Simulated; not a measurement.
# NiSn3: magnetic states, part 3 of 3

The task, for NiSn3: relax the cell, then find which magnetic order is lowest, then follow the energy without spin against volume.

DFT PBEsol, scalar-relativistic, plane waves, PAW.

## Step 7: Which state is lowest

All runs keep the base geometry. A propagation vector, in units of the reciprocal vectors, doubles the cell. Energies are extrapolated to zero smearing. The moments by site are integrated in spheres around the atoms, sized by the neighbour distance.

```csv
start,ends,energy above the lowest (meV/atom),site moments (μB),gap on the mesh (eV),pressure (GPa),CPU time
no spin,non-magnetic (imposed),0.00,none,metal,0.0,43 s
large parallel starting moments,non-magnetic,0.00,none over 0.05,metal,0.0,46 s
"antiferromagnetic, doubled cell, propagation vector (0, 0, 1/2)",non-magnetic,0.00,none over 0.05,metal,0.0,1.7 min
```

## Step 8: V/V0 = 1.06, start: no spin polarisation

input.yaml

```yaml
crystal:
  lattice:
    - [0.0, 3.5733434081, 3.5733434081]
    - [3.5733434081, 0.0, 3.5733434081]
    - [3.5733434081, 3.5733434081, 0.0]
  atoms:
    - { symbol: Sn, position: [0.25, 0.25, 0.25] }
    - { symbol: Sn, position: [0.75, 0.75, 0.75] }
    - { symbol: Sn, position: [0.5, 0.5, 0.5] }
    - { symbol: Ni, position: [0.0, 0.0, 0.0] }
basis:
  ecutwfc: 420
kpoints:
  mp_grid: { grid: [10, 10, 10] }
hamiltonian:
  xc: pbesol
scf:
  occupations: { method: gaussian, width: 0.1 }
  lower_state_search: "off"
output:
  forces: true
  stress: true
  eigenvalues: true
```

The run is started by

```sh
> dft run input.yaml --threads 1 --pin off --max-ram 2560MiB --backend cpu --events-out ev --progress --plain --runs-dir out
```

The log of the run, cut to the lines that bear on the results:

```text
Warning: RAYON_NUM_THREADS=1 ignored (pool sized by the plan → 1); use --threads N
[...]
Pseudopotentials: kind: paw
Pseudopotential: Sn, paw, valence charge 14, recommended cutoff 420 eV (normal), Sn.paw
Pseudopotential: Ni, paw, valence charge 18, recommended cutoff 420 eV (normal), Ni.paw
Functional definition: PBEsol
[...]
Crystal: 4 atoms, lattice volume = 91.254 Å³
[...]
--- Forces (eV/Å), atoms counted from 1 ---
  atom   1  Sn    -0.00000000     0.00000000    -0.00000000
  atom   2  Sn     0.00000000     0.00000000     0.00000000
  atom   3  Sn     0.00000000    -0.00000000    -0.00000000
  atom   4  Ni    -0.00000000    -0.00000000    -0.00000000
[...]
--- Stress (GPa, compression-positive) ---
       -3.729194      -0.000000       0.000000
        0.000000      -3.729194       0.000000
        0.000000       0.000000      -3.729194
  P = ⅓ Tr σ = -3.7292 GPa (-37.292 kbar)
--- Band table (eV; the first three rows and the last of 47) ---
[...]
```

Wall time 9 s (1 thread of Arm Neoverse V1, shared host); peak memory 0.42 GiB.

Result: -5913.2789 eV/atom at zero smearing, pressure -3.73 GPa and no gap on the mesh.

## Step 9: V/V0 = 1.12, start: no spin polarisation

Edit input.yaml of step 8 so:

```diff
@@ -2,5 +2,5 @@
   lattice:
-    - [0.0, 3.5733434081, 3.5733434081]
-    - [3.5733434081, 0.0, 3.5733434081]
-    - [3.5733434081, 3.5733434081, 0.0]
+    - [0.0, 3.6395314305, 3.6395314305]
+    - [3.6395314305, 0.0, 3.6395314305]
+    - [3.6395314305, 3.6395314305, 0.0]
   atoms:
```

The run is started by

```sh
> dft run input.yaml --threads 1 --pin off --max-ram 2560MiB --backend cpu --events-out ev --progress --plain --runs-dir out
```

The log of the run, cut to the lines that bear on the results:

```text
Warning: RAYON_NUM_THREADS=1 ignored (pool sized by the plan → 1); use --threads N
[...]
Pseudopotentials: kind: paw
Pseudopotential: Sn, paw, valence charge 14, recommended cutoff 420 eV (normal), Sn.paw
Pseudopotential: Ni, paw, valence charge 18, recommended cutoff 420 eV (normal), Ni.paw
Functional definition: PBEsol
[...]
Crystal: 4 atoms, lattice volume = 96.420 Å³
[...]
--- Forces (eV/Å), atoms counted from 1 ---
  atom   1  Sn     0.00000000    -0.00000000     0.00000000
  atom   2  Sn     0.00000000    -0.00000000    -0.00000000
  atom   3  Sn     0.00000000    -0.00000000    -0.00000000
  atom   4  Ni    -0.00000000     0.00000000    -0.00000000
[...]
--- Stress (GPa, compression-positive) ---
       -6.377954       0.000000      -0.000000
        0.000000      -6.377954       0.000000
       -0.000000       0.000000      -6.377954
  P = ⅓ Tr σ = -6.3780 GPa (-63.780 kbar)
--- Band table (eV; the first three rows and the last of 47) ---
[...]
```

Run time: 10 s. Hardware: 1 thread of Arm Neoverse V1, shared host; peak memory 0.42 GiB.

This run gives -5913.2376 eV/atom at zero smearing, pressure -6.38 GPa and no gap on the mesh.

## Step 10: V/V0 = 1.2, start: no spin polarisation

Edit input.yaml of step 9 so:

```diff
@@ -2,5 +2,5 @@
   lattice:
-    - [0.0, 3.6395314305, 3.6395314305]
-    - [3.6395314305, 0.0, 3.6395314305]
-    - [3.6395314305, 3.6395314305, 0.0]
+    - [0.0, 3.7242018831, 3.7242018831]
+    - [3.7242018831, 0.0, 3.7242018831]
+    - [3.7242018831, 3.7242018831, 0.0]
   atoms:
```

The run is started by

```sh
> dft run input.yaml --threads 1 --pin off --max-ram 2560MiB --backend cpu --events-out ev --progress --plain --runs-dir out
```

The log of the run, cut to the lines that bear on the results:

```text
Warning: RAYON_NUM_THREADS=1 ignored (pool sized by the plan → 1); use --threads N
[...]
Pseudopotentials: kind: paw
Pseudopotential: Sn, paw, valence charge 14, recommended cutoff 420 eV (normal), Sn.paw
Pseudopotential: Ni, paw, valence charge 18, recommended cutoff 420 eV (normal), Ni.paw
Functional definition: PBEsol
[...]
Crystal: 4 atoms, lattice volume = 103.307 Å³
[...]
--- Forces (eV/Å), atoms counted from 1 ---
  atom   1  Sn     0.00000000    -0.00000000     0.00000000
  atom   2  Sn    -0.00000000    -0.00000000    -0.00000000
  atom   3  Sn     0.00000000     0.00000000     0.00000000
  atom   4  Ni    -0.00000000     0.00000000    -0.00000000
[...]
--- Stress (GPa, compression-positive) ---
       -8.735045      -0.000000      -0.000000
       -0.000000      -8.735045      -0.000000
       -0.000000      -0.000000      -8.735045
  P = ⅓ Tr σ = -8.7350 GPa (-87.350 kbar)
--- Band table (eV; the first three rows and the last of 47) ---
[...]
```

Run time: 10 s. Hardware: 1 thread of Arm Neoverse V1, shared host; peak memory 0.43 GiB.

This run gives -5913.1554 eV/atom at zero smearing, pressure -8.74 GPa and no gap on the mesh.

## Step 11: V/V0 = 1.3, start: no spin polarisation

Edit input.yaml of step 10 so:

```diff
@@ -2,5 +2,5 @@
   lattice:
-    - [0.0, 3.7242018831, 3.7242018831]
-    - [3.7242018831, 0.0, 3.7242018831]
-    - [3.7242018831, 3.7242018831, 0.0]
+    - [0.0, 3.8249043937, 3.8249043937]
+    - [3.8249043937, 0.0, 3.8249043937]
+    - [3.8249043937, 3.8249043937, 0.0]
   atoms:
```

The run is started by

```sh
> dft run input.yaml --threads 1 --pin off --max-ram 2560MiB --backend cpu --events-out ev --progress --plain --runs-dir out
```

The log of the run, cut to the lines that bear on the results:

```text
Warning: RAYON_NUM_THREADS=1 ignored (pool sized by the plan → 1); use --threads N
[...]
Pseudopotentials: kind: paw
Pseudopotential: Sn, paw, valence charge 14, recommended cutoff 420 eV (normal), Sn.paw
Pseudopotential: Ni, paw, valence charge 18, recommended cutoff 420 eV (normal), Ni.paw
Functional definition: PBEsol
[...]
Crystal: 4 atoms, lattice volume = 111.916 Å³
[...]
--- Forces (eV/Å), atoms counted from 1 ---
  atom   1  Sn     0.00000000     0.00000000     0.00000000
  atom   2  Sn    -0.00000000     0.00000000     0.00000000
  atom   3  Sn     0.00000000    -0.00000000     0.00000000
  atom   4  Ni    -0.00000000     0.00000000    -0.00000000
[...]
--- Stress (GPa, compression-positive) ---
      -10.415581       0.000000       0.000000
       -0.000000     -10.415581      -0.000000
        0.000000       0.000000     -10.415581
  P = ⅓ Tr σ = -10.4156 GPa (-104.156 kbar)
--- Band table (eV; the first three rows and the last of 47) ---
[...]
```

Run time: 12 s. Hardware: 1 thread of Arm Neoverse V1, shared host; peak memory 0.45 GiB.

Read-out: -5913.0254 eV/atom at zero smearing, pressure -10.42 GPa and no gap on the mesh.

## Step 12: Summary: the volume

The cell is scaled evenly at fixed fractional positions; V0 is the volume of the base cell. Start: no spin polarisation.

```csv
V/V0,energy above the lowest (meV/atom),pressure (GPa)
1.06,0.00,-3.7
1.12,41.3,-6.4
1.20,123,-8.7
1.30,253,-10.4
```

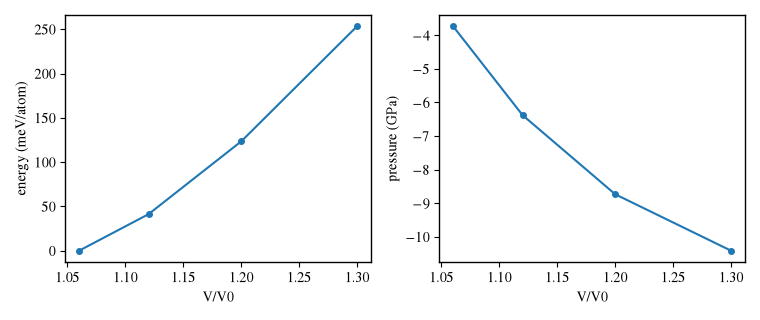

Energy above the lowest point and pressure against volume.

## Step 13: Results

What follows sums up all 3 parts. Changes of volume or cell count from the first structure of part 1.

```
                                                               quantity                                                                      value
                                            relaxed cell (conventional)  a = 7.009 Å, b = 7.009 Å, c = 7.009 Å, α = 90.00°, β = 90.00°, γ = 90.00°
                                                   space group (0.01 Å)                                                            Fm-3m (No. 225)
                                                                 volume                                                              21.52 Å³/atom
formation energy (elements from runs with the same settings, not shown)                                                              +0.28 eV/atom
                                                         magnetic state                                  non-magnetic from all starts in the table
                             lowest point, start “no spin polarisation”                                                                V/V0 = 1.06
```

The cell grew by 11.9 % in volume on relaxing. All starts in the table end without moments: as far as tried, the cell is non-magnetic at this level. For the start “no spin polarisation” the lowest point lies at V/V0 = 1.06, the smallest volume tried; all points are expanded cells, and the minimum lies below them. A spin-polarised run here lost its starting moments, which speaks against magnetism, though one start doesn't rule it out.
